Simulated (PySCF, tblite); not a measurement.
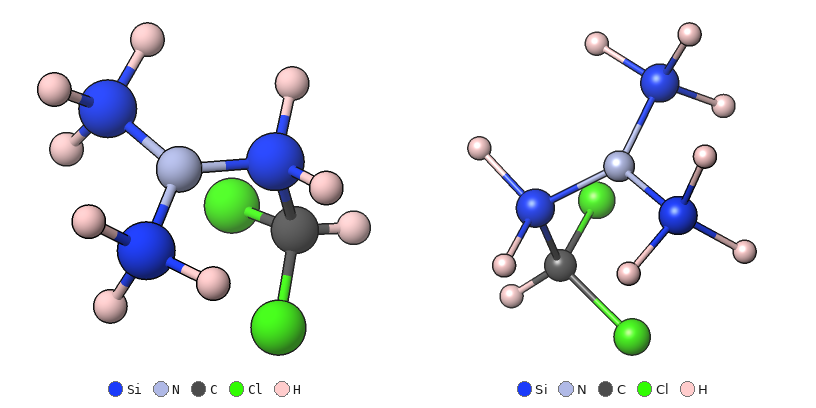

The same structure drawn twice, from different directions.

The computed structure is the end point of a GFN2-xTB optimisation. A GFN2-xTB frequency run at this geometry shows a minimum.

Identify the structure.

It has 16 atoms: 1 carbon, 9 hydrogen, 2 chlorine, 1 nitrogen and 3 silicon (CH₉Cl₂NSi₃). Its SMILES string is `[SiH3]N([SiH3])[SiH2]C(Cl)Cl`. It has no ring. Among its groups: C–Cl bond, Si–H bond, Si–N bond. Coordination: 3 Si tetrahedral; 1 N trigonal planar; 1 C tetrahedral.

More results for the same structure follow; atom numbers are the same in all pictures, views and colours differ.

## Geometry

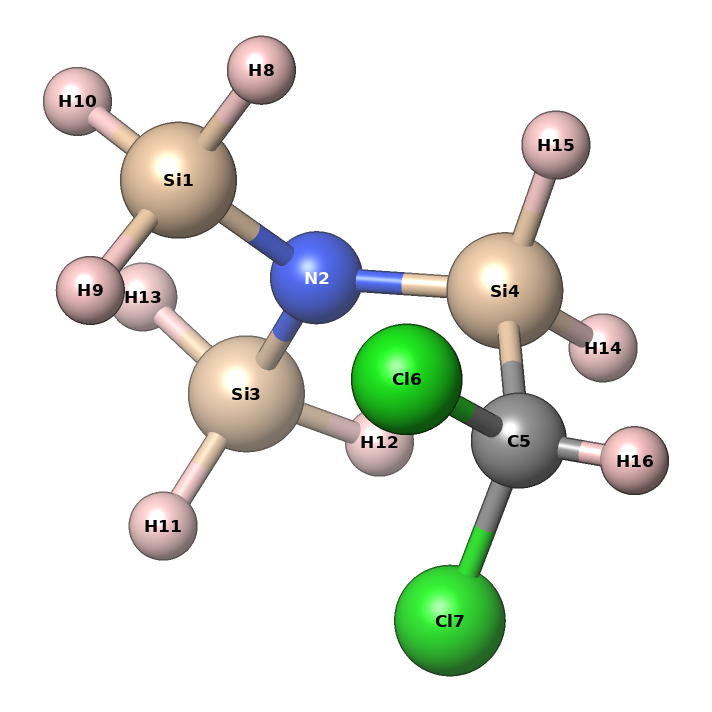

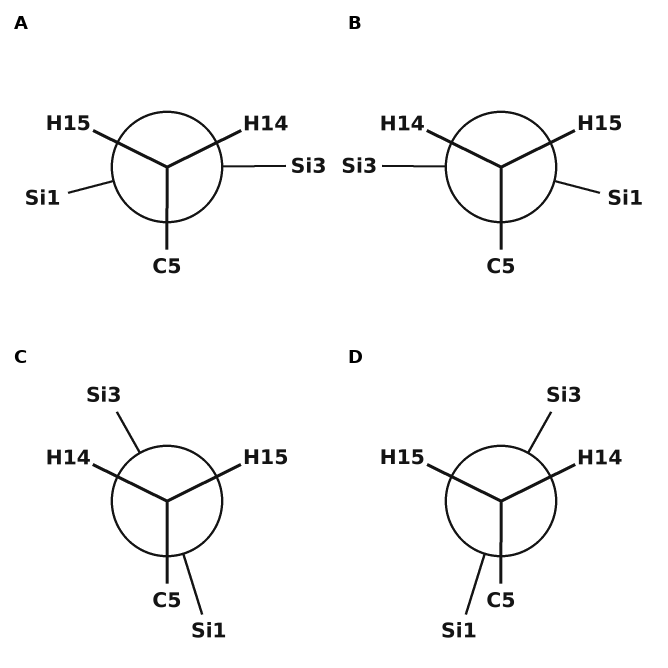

Distant atoms are faded towards the background colour. Bonds that would overlap in a projection are set slightly apart. A GFN2-xTB frequency run at this geometry shows a minimum.

**Which Newman projection shows the view along Si4–N2, with Si4 in front?**

A. The torsion angle C5–Si4–N2–Si1 is 75°, synclinal (gauche).

## Excitation

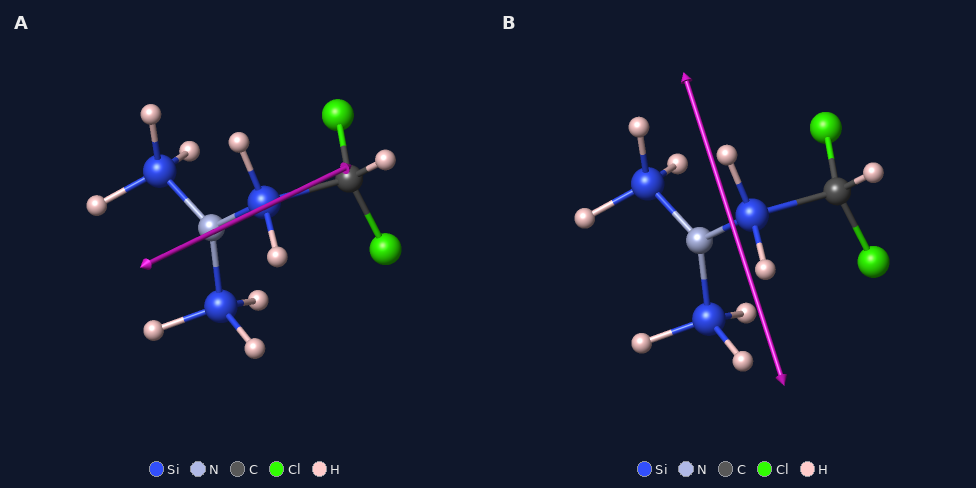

The double arrows show the directions of two transition dipoles from the ground state (lengths mean nothing). A GFN2-xTB frequency run at this geometry shows a minimum. Level of theory: TDDFT CAM-B3LYP/def2-SVPD, vertical, gas phase, core orbitals frozen in the response (PySCF 2.14.0).

**One belongs to singlet state 4 and one to singlet state 6. Which is which?**

A: state 6, 7.36 eV (168 nm), oscillator strength 0.028, of mixed character, with the largest part HOMO → LUMO+2 (weight 0.32).
B: state 4, 7.16 eV (173 nm), oscillator strength 0.017, of mixed character, with the largest part HOMO−2 → LUMO (weight 0.31).

## NMR shielding

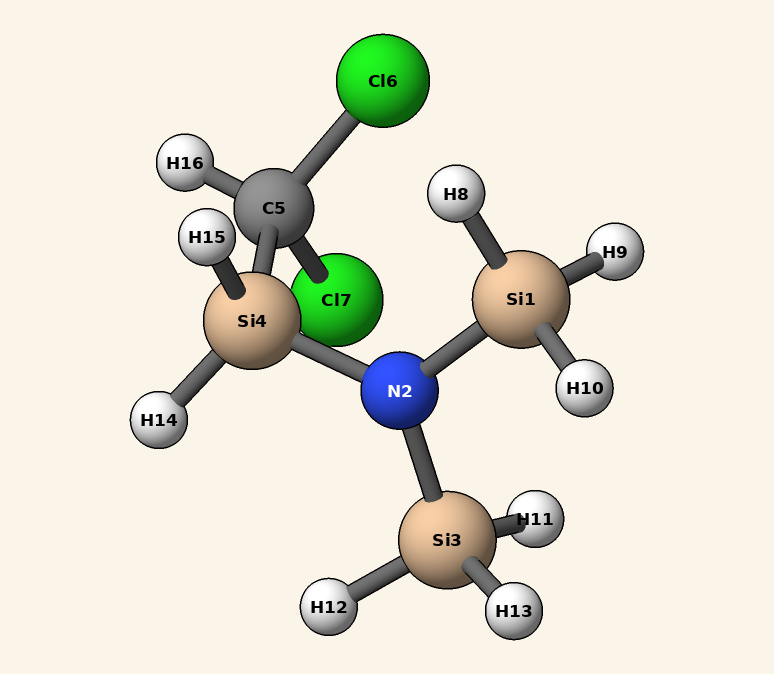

A GFN2-xTB frequency run at this geometry shows a minimum. Properties computed with GIAO PBE0/pcSseg-1 NMR shielding, non-relativistic, gas phase (PySCF 2.14.0). Principal shieldings σ11 ≤ σ22 ≤ σ33, span Ω = σ33 − σ11, skew κ = 3(σiso − σ22)/Ω.

Give the shielding tensors of the N atoms.

| atom | σ11 | σ22 | σ33 | σiso | Ω | κ |
| --- | --- | --- | --- | --- | --- | --- |
| N2 | 243.6 | 265.3 | 293.6 | 267.5 | 50.0 | 0.13 |

Shieldings and span in ppm.

## Polarisability

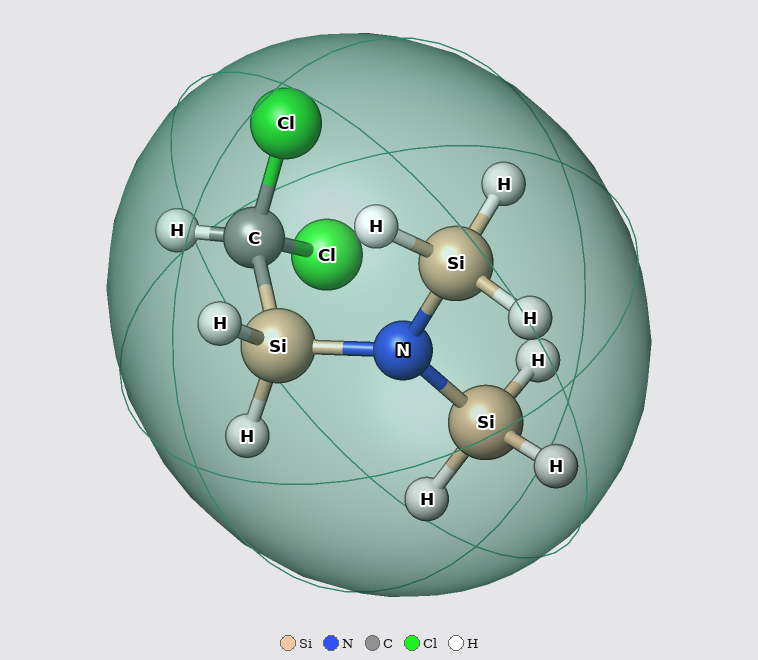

The ellipsoid shows the static dipole polarisability: its half-axes are proportional to the principal values. A GFN2-xTB frequency run at this geometry shows a minimum. Level of theory: CAM-B3LYP/def2-SVPD (PySCF 2.14.0).

**How large and how anisotropic is the polarisability?**

Principal values 110.1, 122.4, 127.5 bohr³; mean 120.0 bohr³ (17.78 Å³); anisotropy 15.5 bohr³, so the longest axis is 1.16 times the shortest.

## Quadrupole coupling

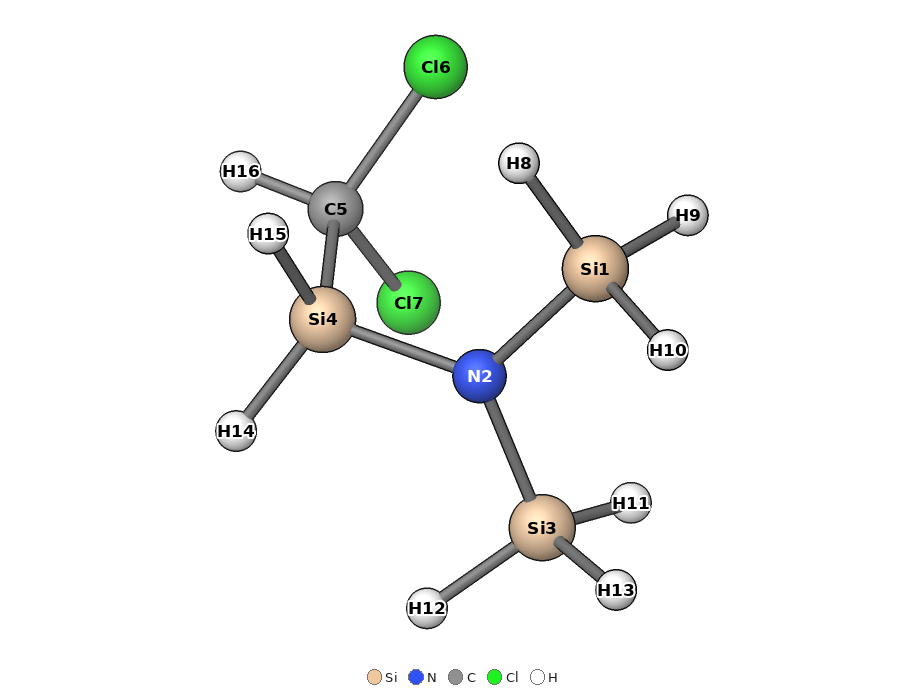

A GFN2-xTB frequency run at this geometry shows a minimum. Electric field gradients from the ground-state density, PBE0/pcSseg-1 (PySCF 2.14.0), non-relativistic apart from any core potentials.

Give the largest field-gradient component, the quadrupole coupling constant and the asymmetry for 14N at N2 (Q = 20.44 mb), 35Cl at Cl6 (Q = −81.7 mb), 35Cl at Cl7 (Q = −81.7 mb), 2H at H8 (Q = 2.86 mb), 2H at H9 (Q = 2.86 mb).

| atom | V_zz (a.u.) | e²qQ/h (MHz) | η |
| --- | --- | --- | --- |
| N2 | −0.558 | −2.68 | 0.09 |
| Cl6 | 4.010 | −77.0 | 0.03 |
| Cl7 | 4.030 | −77.4 | 0.05 |
| H8 | 0.163 | 0.110 | 0.06 |
| H9 | 0.161 | 0.108 | 0.03 |

The geometry is semi-empirical. Around Si such bond lengths and angles can be off by a tenth of an ångström or more and by several degrees, and values that hang on the shape move with them.

Wall-clock times with 16 atoms in the input: PBE0/pcSseg-1 NMR shielding in PySCF, 68 s; TDDFT CAM-B3LYP/def2-SVPD in PySCF, 2.4 min. They ran on one thread of Arm Neoverse N1. The times give a sense of scale, and aren't a controlled comparison. The hosts were shared, so the times are rough.
